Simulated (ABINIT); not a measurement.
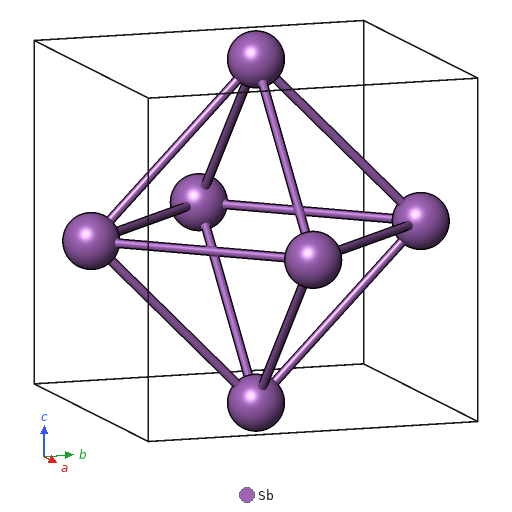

System: Sb, space group Pm-3m (No. 221). The picture shows the conventional cell.

Input file:
```
# Datasets: one volume each
ndtset 7
getwfk -1
scalecart1 3*0.9795861087
scalecart2 3*0.9864848297
scalecart3 3*0.9932883884
scalecart4 3*1.0000000000
scalecart5 3*1.0066227096
scalecart6 3*1.0131594038
scalecart7 3*1.0196128224

# Pseudopotentials
pp_dirpath "./"
pseudos "Sb.GGA_PBE-JTH.xml"

# Structure
acell 8.6520165753 8.6520165753 8.6520165753
rprim
     1.0000000000     0.0000000000     0.0000000000
     0.0000000000     1.0000000000     0.0000000000
     0.0000000000     0.0000000000     1.0000000000
ntypat 1
znucl 51
natom 3
typat 1 1 1
xred
     0.5000000000     0.5000000000     0.0000000000
     0.5000000000     0.0000000000     0.5000000000
     0.0000000000     0.5000000000     0.5000000000

# Plane-wave basis
ecut 16.0
pawecutdg 32.0
pawxcdev 0

# k points
kptopt 1
ngkpt 6 6 6
nshiftk 1
shiftk 0.0 0.0 0.0

# Exchange and correlation
ixc 11

# Bands and occupations
nband 27
occopt 3
tsmear 0.05 eV

# SCF cycle
nstep 100
tolvrs 1.0e-9

# Output
iomode 3
prtwf 1
prtden 0
prteig 0
prtebands 0
enunit 1
```

Run as:
```bash
abinit run.abi > log 2>&1
```

Computed with ABINIT 10.8.3: plane-wave DFT, no spin polarisation; energies at scaled volumes of the given cell, shape and fractions fixed, counted from the fit's minimum, third-order Birch-Murnaghan fit. Level: PBE.

| setting | value |
| --- | --- |
| k mesh | 6×6×6 |
| occupations | Fermi–Dirac |
| smearing width | 0.05 eV |
| potentials | JTH PAW PBE v2.0 |
| wave cutoff | 435.4 eV |
| program settings | ecut fine grid 870.764 eV |

What does the calculation give for the energy against volume? The volume takes the values 30.07, 30.71, 31.35, 31.99, 32.63, 33.27, 33.91 Å³/atom.

A third-order Birch–Murnaghan fit gives V0 = 32.06 Å³/atom, B0 = 47 GPa and B′ = 4.1. The energy is 20.18 meV/atom at volume 30.07 Å³/atom and 14.22 meV/atom at 33.91 Å³/atom; the lowest computed point is at volume 31.99 Å³/atom (0.02 meV/atom).

```
volume (Å³/atom)  energy (meV/atom)
           30.07              20.18
           30.71               8.97
           31.35               2.39
           31.99               0.02
           32.63               1.44
           33.27               6.30
           33.91              14.22
```

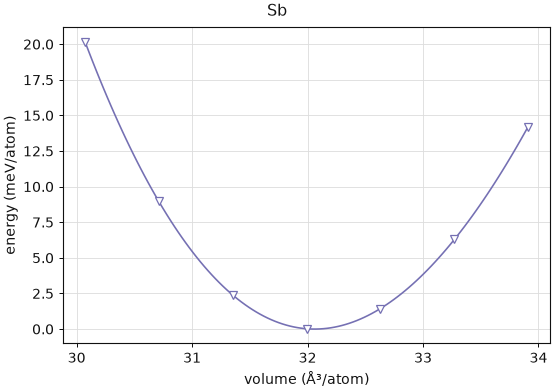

Caveats: pressures at fixed basis lie under the slope of the energies.

Timing: the PBE equation of state behind this (3 atoms in its input) needed 3.1 min (wall time) on one thread of Arm Neoverse V2. The host was shared, so the time is rough.
